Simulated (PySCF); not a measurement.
Single-point calculation, with input and output: C$_{4}$H$_{11}$As

System: C$_{4}$H$_{11}$As, SMILES CC(C)(C)[AsH2].
Method: M06-L/6-31G*, RKS (PySCF 2.14.0).

The geometry comes from this level: PBE0-D4/def2-TZVP.

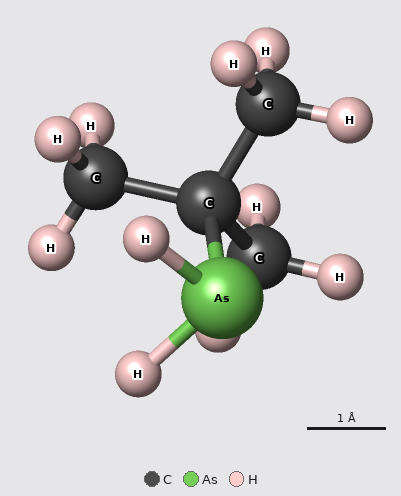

*The input geometry (ball-and-stick view, seen at a tilt).*

Bond lengths as drawn: As–C 2.00 Å, As–H 1.53 Å, C–C 1.52 Å and C–H 1.09 to 1.10 Å.

Input (input.py):
```python
from pyscf import gto, dft

mol = gto.M(
    atom=[
    ('C', (-0.717890, 0.539940, -1.081360)),
    ('C', (0.054860, -0.041520, 0.091200)),
    ('C', (1.484990, 0.483340, 0.094820)),
    ('C', (0.055130, -1.563360, 0.022190)),
    ('As', (-0.758180, 0.464170, 1.848200)),
    ('H', (-0.738750, 1.631540, -1.046800)),
    ('H', (-0.245750, 0.243470, -2.026510)),
    ('H', (-1.750400, 0.183790, -1.098030)),
    ('H', (2.061280, 0.083870, 0.933440)),
    ('H', (1.513620, 1.574770, 0.153010)),
    ('H', (1.993890, 0.187820, -0.829660)),
    ('H', (-0.960890, -1.967220, 0.027040)),
    ('H', (0.600330, -2.007020, 0.859390)),
    ('H', (0.538760, -1.895410, -0.903450)),
    ('H', (-0.937310, 1.940600, 1.510000)),
    ('H', (-2.193680, 0.141230, 1.446500)),
],
    spin=0,
    verbose=3,
    basis='6-31g*',
    max_memory=1860,
)

calc0 = dft.RKS(mol, xc='m06-l')
calc0.grids.level = 5
calc0.conv_tol = 1e-10
calc0.kernel()
if not calc0.converged:
    calc0 = calc0.newton().run(calc0.mo_coeff, calc0.mo_occ)

energy = calc0.e_tot
print(f'total energy: {energy:.8f} hartree')
```

Command:
```bash
OMP_NUM_THREADS=1 python input.py
```

Log:
```
converged SCF energy = -2394.52228850661
total energy: -2394.52228851 hartree
```

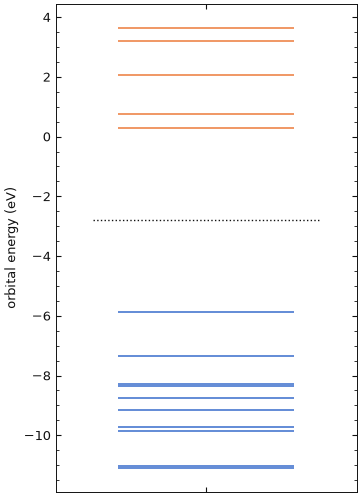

*Orbital energies near the frontier; the dotted line parts filled from empty levels, and levels within 0.02 eV of each other stand side by side.*

Highest filled −5.89 eV, lowest empty 0.30 eV, 6.19 eV apart.

Key numbers:

```csv
quantity,value
outcome,converged
total energy,−2394.522289 hartree
basis functions,110
HOMO,−5.89 eV
LUMO,0.30 eV
dipole moment,1.09 D
hardware,"1 thread of Arm Neoverse V2, 24 GiB of memory available, shared host"
wall time,95 s
peak memory,0.62 GiB
```
